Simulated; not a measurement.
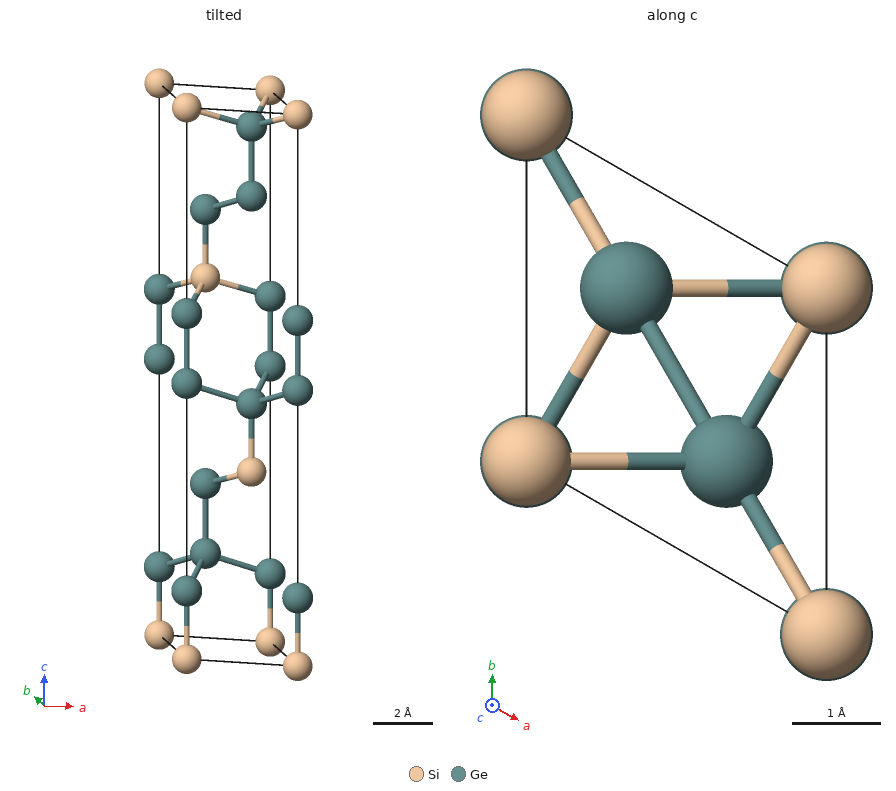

An orthographic ball-and-stick view of the structure, slightly off an axis and along the c axis. The lines enclose the conventional unit cell; boundary atoms appear with their images.

SiGe3, space group R3m (No. 160), a = 3.968 Å, b = 3.968 Å, c = 19.402 Å, α = 90.00°, β = 90.00°, γ = 120.00°. The starting point was a structure type filled with these elements by a generator (whether the compound takes this form wasn't checked). Earlier steps of the study, as a rule a relaxation of our own, may have changed the cell and positions, so they can lie some per cent off the listed ones. The program was used for an electronic-structure calculation on it.

This one geometry was computed with an electronic-structure code (DFT, plane waves, PAW) at three levels of theory: r2SCAN, PBE and PBE with spin-orbit coupling. It was relaxed beforehand with r2SCAN.

### Which level gives the highest pressure at this volume, and what does that say about its equilibrium volume?

Highest: PBE (2.7 GPa) and PBE with spin-orbit coupling (2.6 GPa), which points to the largest equilibrium volume. Lowest, with the smallest volume: r2SCAN (0.0 GPa). Levels within 0.5 GPa of each other can't be told apart.

### How does the band gap change with the level of theory?

PBE with spin-orbit coupling: a gap of 0.30 eV, indirect, though the smallest direct gap is only 6 meV larger; PBE: a gap of 0.38 eV, indirect, though the smallest direct gap is only 5 meV larger; r2SCAN: a gap of 0.65 eV, indirect.

### Collect the results in a table.

| level | cutoff (eV) | k-mesh of the run's cell | gap (eV) | pressure (GPa) |
| --- | --- | --- | --- | --- |
| r2SCAN | 500 | 8×8×8 | 0.65 | 0.0 |
| PBE | 420 | 8×8×8 | 0.38 | 2.7 |
| PBE with spin-orbit coupling | 420 | 8×8×8 | 0.30 | 2.6 |

Gaps are taken on the k-mesh, the band path or extra points of each run.

Cost: 3 timed runs behind this (inputs of 4 atoms) took 9.6 to 45 s of wall time each, on 2 threads of Arm Neoverse V2. Among them: PBE band structure, 9.6 s; r2SCAN single point, 23 s. Launch command: `dft run input.yaml --threads 2 --pin off --max-ram 2211MiB --backend cpu --events-out ev --progress --plain --runs-dir out`. The times give a sense of scale, and aren't a controlled comparison. The hosts were shared with other jobs. The program was a development build.
